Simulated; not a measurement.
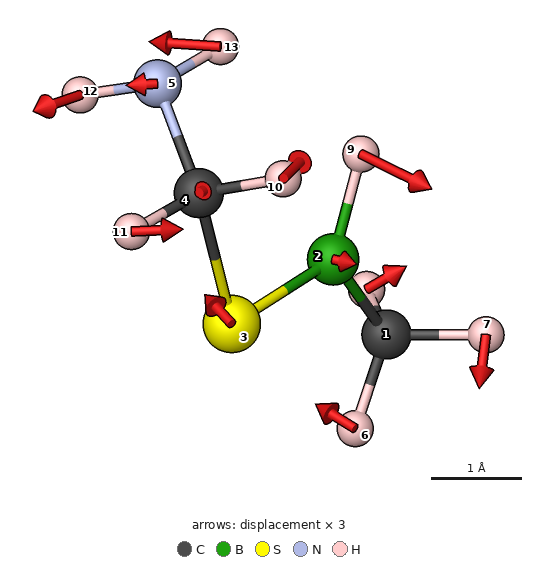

This is a relaxation of C$_{2}$H$_{8}$BNS. The starting structure is drawn; red arrows show the displacements, 3 times their true length. The two geometries are superimposed by the best rigid fit.

The picture is a ball-and-stick view, seen from a free direction.

The start comes from PBE-D4/def2-SVP.

Theory: RKS PBE0-D4/def2-TZVP. Settings: force threshold 0.005 eV/Å; at most 150 steps.

### Atoms of which element are displaced furthest, and by how much?

Hydrogen: up to 0.35 Å, against 0.19 Å for sulfur.

### Describe the change and its energy.

The energy falls by 1.73 kcal/mol in 12 accepted moves (14 points after the start). Largest force component: 0.61 eV/Å at the start, 0.0043 eV/Å at the end. The line search rejected the trial steps at points 4, 9 of the run, counted from 0. An H atom moves most after the best rigid fit: 0.35 Å. Largest moves by element: H 0.35 Å, S 0.19 Å, N 0.12 Å, B 0.10 Å, C 0.08 Å. Among the contacts that change: C–S 1.918 → 1.854 Å, B–H 1.224 → 1.202 Å, C–H 1.107 → 1.089 Å, H–N 1.027 → 1.012 Å.

The PBE0-D4/def2-TZVP relaxation behind this (13 atoms in its input) took 41 s of wall time on 4 threads of Arm Neoverse V2. The command was `dft run in.yaml --threads 4 --pin off --events-out ev --progress --plain --max-ram 10444MiB`. The host was shared with other jobs. The program was a development build.
